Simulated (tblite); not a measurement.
# Run report: C₄H₁₂O₂SSi, geometry relaxation (part 1 of 2)

C₄H₁₂O₂SSi, computed with GFN2-xTB geometry optimisation, gas phase (tblite 0.8.0).

It belongs to a series of runs on one base structure; here: H on C replaced by CH3.

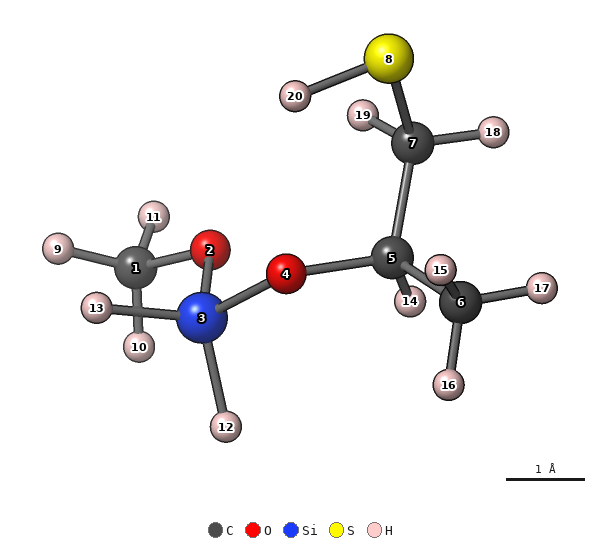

The starting structure (ball-and-stick view, seen at a tilt; atoms are numbered from 1 in the order of the input).

**Key numbers**

| quantity | value |
| --- | --- |
| outcome | converged |
| total energy | −759.0450 eV |
| hardware | 1 CPU thread, shared host |
| wall time | 3.3 s |
| peak memory | 0.18 GiB |

**Input**
```
{"job": {"kind": "relax", "xc": "GFN2-xTB", "basis": "xTB"}, "charge": 0, "multiplicity": 1}
C      3.230300     0.700500     0.632500
O      1.839100     0.415200     0.458500
Si     1.145600     0.762900    -0.989200
O     -0.505600     0.538400    -0.898700
C     -1.020500    -0.691800    -0.337500
C     -2.150900    -1.172700    -1.262300
C     -1.475600    -0.478000     1.108800
S     -2.775900     0.780700     1.320300
H      3.420200     1.774400     0.535700
H      3.832600     0.138900    -0.073400
H      3.511700     0.399200     1.642100
H      1.692200    -0.138000    -2.023100
H      1.414300     2.176900    -1.336100
H     -0.247500    -1.478300    -0.348000
H     -2.908100    -0.390200    -1.414800
H     -1.747600    -1.408600    -2.239300
H     -2.626000    -2.066300    -0.856300
H     -1.844900    -1.428900     1.531800
H     -0.630400    -0.149000     1.729400
H     -2.158300     1.725300     0.599400
```

The first line tells a small driver script what to run in tblite; the rest is the geometry in Å.

Launch command:
```bash
OMP_NUM_THREADS=1 python <driver script> task.json out
```

**What the program printed**
```
step      E/eV     max force
  0    -758.75567    1.657
  1    -758.83335    0.973
  2    -758.87654    0.476
  3    -758.89414    0.372
  4    -758.90851    0.362
  5    -758.91914    0.337
  6    -758.93344    0.279
  7    -758.94314    0.232
  8    -758.95000    0.169
  9    -758.95554    0.176
 10    -758.96226    0.212
 11    -758.97013    0.249
 12    -758.97727    0.173
 13    -758.98179    0.131
 14    -758.98461    0.137
 15    -758.98725    0.134
 16    -758.98966    0.117
 17    -758.99159    0.092
 18    -758.99313    0.080
 19    -758.99448    0.087
 20    -758.99562    0.071
 21    -758.99651    0.075
 22    -758.99729    0.073
 23    -758.99818    0.083
 24    -758.99918    0.093
 25    -758.99993    0.060
 26    -759.00029    0.032
 27    -759.00045    0.027
 28    -759.00059    0.031
 29    -759.00074    0.029
 30    -759.00089    0.029
 31    -759.00102    0.030
 32    -759.00118    0.033
 33    -759.00138    0.041
 34    -759.00163    0.042
 35    -759.00188    0.038
 36    -759.00215    0.044
 37    -759.00248    0.053
 38    -759.00285    0.049
 39    -759.00321    0.037
 40    -759.00350    0.034
 41    -759.00373    0.034
 42    -759.00395    0.034
 43    -759.00415    0.032
 44    -759.00431    0.029
 45    -759.00444    0.026
 46    -759.00457    0.031
 47    -759.00473    0.037
 48    -759.00491    0.034
 49    -759.00506    0.023
 50    -759.00516    0.021
 51    -759.00525    0.018
 52    -759.00532    0.016
 53    -759.00539    0.019
 54    -759.00546    0.020
 55    -759.00553    0.020
 56    -759.00560    0.018
 57    -759.00565    0.017
 58    -759.00570    0.016
 59    -759.00576    0.021
 60    -759.00581    0.016
 61    -759.00584    0.014
 62    -759.00588    0.016
 63    -759.00593    0.020
 64    -759.00600    0.024
 65    -759.00608    0.020
 66    -759.00614    0.017
 67    -759.00619    0.016
 68    -759.00624    0.019
 69    -759.00631    0.022
 70    -759.00637    0.017
 71    -759.00641    0.013
 72    -759.00645    0.015
 73    -759.00649    0.018
 74    -759.00654    0.022
 75    -759.00659    0.018
 76    -759.00662    0.011
 77    -759.00665    0.014
 78    -759.00668    0.017
 79    -759.00671    0.016
 80    -759.00674    0.012
 81    -759.00676    0.012
 82    -759.00679    0.016
 83    -759.00682    0.020
 84    -759.00686    0.020
 85    -759.00690    0.014
 86    -759.00693    0.012
 87    -759.00695    0.011
 88    -759.00698    0.013
 89    -759.00701    0.016
 90    -759.00704    0.017
 91    -759.00706    0.018
 92    -759.00709    0.017
 93    -759.00714    0.017
 94    -759.00719    0.016
 95    -759.00724    0.014
 96    -759.00729    0.021
 97    -759.00738    0.030
 98    -759.00753    0.038
 99    -759.00779    0.042
100    -759.00811    0.038
101    -759.00846    0.050
102    -759.00885    0.057
103    -759.00937    0.055
104    -759.01020    0.090
105    -759.01126    0.082
106    -759.01200    0.068
107    -759.01266    0.042
108    -759.01293    0.033
109    -759.01308    0.025
110    -759.01320    0.017
111    -759.01327    0.018
112    -759.01332    0.017
113    -759.01336    0.014
114    -759.01340    0.015
115    -759.01344    0.017
116    -759.01350    0.022
117    -759.01361    0.026
118    -759.01377    0.028
119    -759.01397    0.025
120    -759.01414    0.022
121    -759.01424    0.017
122    -759.01430    0.018
123    -759.01436    0.024
124    -759.01442    0.019
125    -759.01450    0.019
126    -759.01458    0.017
127    -759.01471    0.027
128    -759.01488    0.037
129    -759.01505    0.036
130    -759.01521    0.031
131    -759.01538    0.031
132    -759.01560    0.034
133    -759.01585    0.040
134    -759.01610    0.042
135    -759.01631    0.034
136    -759.01648    0.028
137    -759.01663    0.024
138    -759.01673    0.020
139    -759.01680    0.020
140    -759.01686    0.019
141    -759.01692    0.017
142    -759.01699    0.019
143    -759.01705    0.024
144    -759.01712    0.025
145    -759.01722    0.024
146    -759.01738    0.031
147    -759.01758    0.031
148    -759.01782    0.037
149    -759.01808    0.041
150    -759.01841    0.044
151    -759.01886    0.049
152    -759.01950    0.052
153    -759.02012    0.066
154    -759.01493    0.186
155    -759.02091    0.067
156    -759.02120    0.090
157    -759.02202    0.055
158    -759.02332    0.059
159    -759.02398    0.052
160    -759.02502    0.058
161    -759.02556    0.041
162    -759.02612    0.058
163    -759.02657    0.057
164    -759.02693    0.047
165    -759.02737    0.049
166    -759.02773    0.044
167    -759.02809    0.046
168    -759.02845    0.052
169    -759.02885    0.086
170    -759.02931    0.068
171    -759.03009    0.074
172    -759.03096    0.092
173    -759.03213    0.084
174    -759.03290    0.061
175    -759.03097    0.200
176    -759.03378    0.078
177    -759.03418    0.043
178    -759.03501    0.051
179    -759.03559    0.105
180    -759.03666    0.093
181    -759.03725    0.048
182    -759.03861    0.066
183    -759.03914    0.060
184    -759.03984    0.065
185    -759.04009    0.054
186    -759.04045    0.042
187    -759.04068    0.037
188    -759.04094    0.040
189    -759.04122    0.041
190    -759.04140    0.035
191    -759.04168    0.030
192    -759.04179    0.026
193    -759.04193    0.025
194    -759.04213    0.032
195    -759.04227    0.027
196    -759.04237    0.029
197    -759.04245    0.024
198    -759.04255    0.025
199    -759.04269    0.026
200    -759.04277    0.020
201    -759.04284    0.016
202    -759.04290    0.019
203    -759.04296    0.018
204    -759.04302    0.018
205    -759.04307    0.020
206    -759.04313    0.017
207    -759.04318    0.020
208    -759.04322    0.023
209    -759.04326    0.021
210    -759.04330    0.017
211    -759.04334    0.014
212    -759.04338    0.013
213    -759.04342    0.013
214    -759.04345    0.013
215    -759.04348    0.017
216    -759.04351    0.017
217    -759.04355    0.021
218    -759.04360    0.024
219    -759.04367    0.026
220    -759.04379    0.034
221    -759.04395    0.038
222    -759.04412    0.028
223    -759.04428    0.022
224    -759.04440    0.021
225    -759.04450    0.026
226    -759.04458    0.030
227    -759.04466    0.016
228    -759.04472    0.013
229    -759.04477    0.014
230    -759.04483    0.013
231    -759.04487    0.011
232    -759.04490    0.010
233    -759.04492    0.011
234    -759.04496    0.012
235    -759.04499    0.009
```

**Trajectory as extended XYZ (Å, eV, eV/Å), 11 of the 236 frames kept, from step=0 to step=235**
```
20
Properties=species:S:1:pos:R:3:forces:R:3 step=0 energy=-758.75567
C     3.2303    0.7005    0.6325   -0.6970  -0.0840   0.4470
O     1.8391    0.4152    0.4585    0.7300   0.3510  -0.4240
Si    1.1456    0.7629   -0.9892   -0.8470   0.1360  -0.0670
O    -0.5056    0.5384   -0.8987    1.3280  -0.7160   0.6850
C    -1.0205   -0.6918   -0.3375   -0.3920   0.4580  -0.6800
C    -2.1509   -1.1727   -1.2623   -0.2240   0.2920   0.1280
C    -1.4756   -0.4780    1.1088    0.4050  -0.2570   0.2230
S    -2.7759    0.7807    1.3203    0.0100  -0.0020  -0.2370
H     3.4202    1.7744    0.5357   -0.0520  -0.1890  -0.1580
H     3.8326    0.1389   -0.0734    0.0200   0.0370  -0.1920
H     3.5117    0.3992    1.6421   -0.1250  -0.0550   0.0280
H     1.6922   -0.1380   -2.0231   -0.0650   0.0660   0.1610
H     1.4143    2.1769   -1.3361   -0.3840  -0.4070   0.1120
H    -0.2475   -1.4783   -0.3480   -0.0290   0.2940   0.1680
H    -2.9081   -0.3902   -1.4148    0.2680  -0.2270   0.2750
H    -1.7476   -1.4086   -2.2393    0.1460  -0.0380  -0.0890
H    -2.6260   -2.0663   -0.8563    0.0480   0.1510   0.0240
H    -1.8449   -1.4289    1.5318   -0.0440   0.4510  -0.2360
H    -0.6304   -0.1490    1.7294   -0.0540  -0.0670  -0.2540
H    -2.1583    1.7253    0.5994   -0.0420  -0.1930   0.0860
20
Properties=species:S:1:pos:R:3:forces:R:3 step=24 energy=-758.99918
C     3.2554    0.6962    0.6627    0.0160   0.0020   0.0120
O     1.9089    0.4927    0.3593    0.0230   0.0290   0.0010
Si    1.1486    0.7636   -1.0511   -0.0540  -0.0040   0.0330
O    -0.4106    0.4376   -0.8103   -0.0210  -0.0290  -0.0010
C    -1.0087   -0.7371   -0.3182   -0.0030  -0.0050  -0.0670
C    -2.1490   -1.1379   -1.2482   -0.0020   0.0110  -0.0050
C    -1.4701   -0.4927    1.1175    0.0350  -0.0410  -0.0370
S    -2.7766    0.7656    1.2262   -0.0480   0.0780   0.0150
H     3.5138    1.7545    0.5859   -0.0140   0.0170   0.0020
H     3.9020    0.1350   -0.0150   -0.0030  -0.0210  -0.0260
H     3.4262    0.3566    1.6843   -0.0020  -0.0010   0.0260
H     1.7435   -0.0930   -2.0771    0.0280  -0.0200  -0.0410
H     1.0640    2.1655   -1.4224    0.0140   0.0290   0.0040
H    -0.2638   -1.5442   -0.2860   -0.0190  -0.0130   0.0140
H    -2.8739   -0.3295   -1.3087    0.0080  -0.0150   0.0060
H    -1.7549   -1.3260   -2.2440   -0.0100   0.0090   0.0170
H    -2.6461   -2.0338   -0.8835    0.0440   0.0210   0.0160
H    -1.8879   -1.4017    1.5459   -0.0030  -0.0030   0.0230
H    -0.6246   -0.1501    1.7141    0.0070  -0.0300   0.0190
H    -2.1015    1.6894    0.5487    0.0060  -0.0140  -0.0130
20
Properties=species:S:1:pos:R:3:forces:R:3 step=47 energy=-759.00473
C     3.2583    0.7075    0.6688   -0.0100  -0.0030   0.0070
O     1.9074    0.5151    0.3731    0.0060   0.0050  -0.0180
Si    1.1433    0.7753   -1.0380    0.0010   0.0100  -0.0080
O    -0.4129    0.4179   -0.8211    0.0070   0.0150  -0.0020
C    -1.0162   -0.7505   -0.3245    0.0200   0.0080   0.0090
C    -2.1679   -1.1478   -1.2386   -0.0030   0.0030   0.0020
C    -1.4708   -0.5037    1.1128   -0.0060   0.0090   0.0220
S    -2.7033    0.8340    1.2270    0.0120   0.0010  -0.0070
H     3.5250    1.7640    0.5890   -0.0150  -0.0030  -0.0010
H     3.8954    0.1376   -0.0118   -0.0150   0.0020  -0.0070
H     3.4303    0.3679    1.6907    0.0000   0.0060   0.0100
H     1.7670   -0.0577   -2.0711   -0.0080   0.0010   0.0020
H     1.0408    2.1820   -1.3981    0.0000  -0.0210   0.0130
H    -0.2778   -1.5624   -0.2933    0.0090  -0.0360  -0.0040
H    -2.9146   -0.3583   -1.2550   -0.0070   0.0100  -0.0120
H    -1.7964   -1.3007   -2.2478   -0.0040   0.0090  -0.0130
H    -2.6286   -2.0645   -0.8816    0.0000  -0.0190   0.0000
H    -1.9466   -1.3912    1.5264   -0.0020  -0.0020   0.0020
H    -0.6121   -0.2263    1.7249   -0.0020   0.0160  -0.0040
H    -2.0257    1.6724    0.4482    0.0160  -0.0090   0.0090
20
Properties=species:S:1:pos:R:3:forces:R:3 step=70 energy=-759.00637
C     3.2399    0.7144    0.6762    0.0040  -0.0020   0.0040
O     1.8952    0.5001    0.3707   -0.0020   0.0040   0.0040
Si    1.1388    0.7701   -1.0418    0.0040  -0.0090  -0.0020
O    -0.4138    0.3982   -0.8343   -0.0050   0.0050   0.0000
C    -1.0173   -0.7658   -0.3280   -0.0040   0.0030  -0.0050
C    -2.1756   -1.1558   -1.2380   -0.0040  -0.0010   0.0070
C    -1.4617   -0.5037    1.1113    0.0060  -0.0050  -0.0130
S    -2.6512    0.8721    1.2207   -0.0070  -0.0140   0.0060
H     3.4900    1.7745    0.5921   -0.0010  -0.0030  -0.0020
H     3.8878    0.1498    0.0017    0.0050   0.0060   0.0010
H     3.4107    0.3839    1.7012   -0.0030  -0.0010   0.0080
H     1.7684   -0.0486   -2.0814    0.0070   0.0000  -0.0070
H     1.0300    2.1805   -1.3809    0.0000   0.0000  -0.0040
H    -0.2841   -1.5841   -0.2981   -0.0080   0.0110  -0.0030
H    -2.9323   -0.3755   -1.2256   -0.0060   0.0040  -0.0050
H    -1.8135   -1.2744   -2.2558   -0.0030   0.0020   0.0090
H    -2.6200   -2.0890   -0.9032    0.0020  -0.0060   0.0080
H    -1.9620   -1.3748    1.5306    0.0040  -0.0030  -0.0030
H    -0.5931   -0.2459    1.7179   -0.0020   0.0020   0.0040
H    -1.9414    1.6845    0.4449    0.0140   0.0080  -0.0050
```

Hardware used: one thread of Arm Neoverse N1. The machine was shared with other jobs.
